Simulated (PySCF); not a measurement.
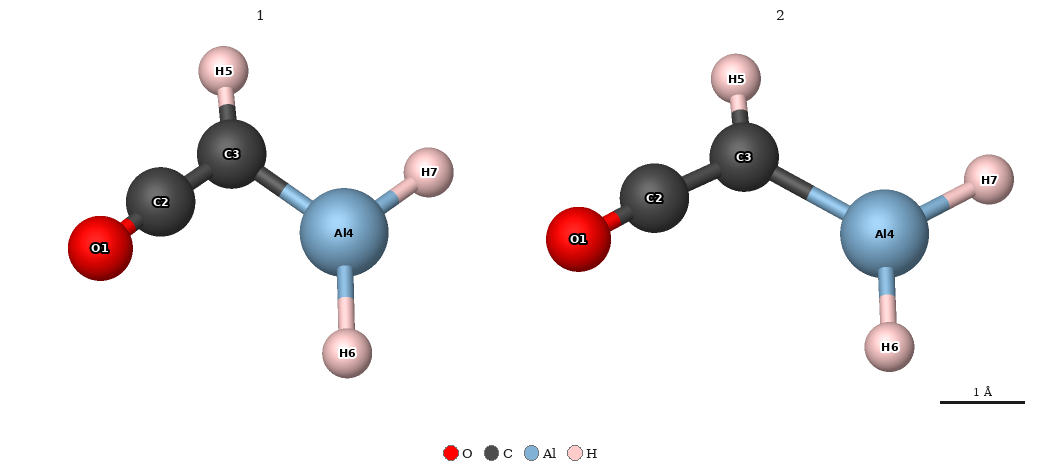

Two geometries of C₂H₃AlO, drawn at one scale. One is the start of a relaxation, the other its converged end. The picture is a ball-and-stick view, seen at a tilt.

Computed with RKS PBE-D4/def2-SVP, density fitting (PySCF). 

Q: Which geometry has the lower energy?

A: Structure 2 is the relaxed one. Over 17 geometry steps the energy falls by 75.1 kcal/mol. The largest move after the best rigid fit is that of O1, 0.52 Å. Largest moves by element: O 0.52 Å, H 0.50 Å, C 0.32 Å, Al 0.25 Å. Among the contacts that change: C3–Al4 1.666 → 1.930 Å, Al4–H7 1.440 → 1.596 Å, C2–C3 1.184 → 1.326 Å, O1–C2 1.062 → 1.174 Å. Among the angles between lasting bonds that change: C2–C3–Al4 104.0° → 120.2°, C3–Al4–H7 102.6° → 117.4°, C2–C3–H5 127.3° → 118.2°.

The PySCF run behind this (7 atoms in its input) needed 1.7 min of wall time on 2 threads of Arm Neoverse V1. The host was shared with other jobs.
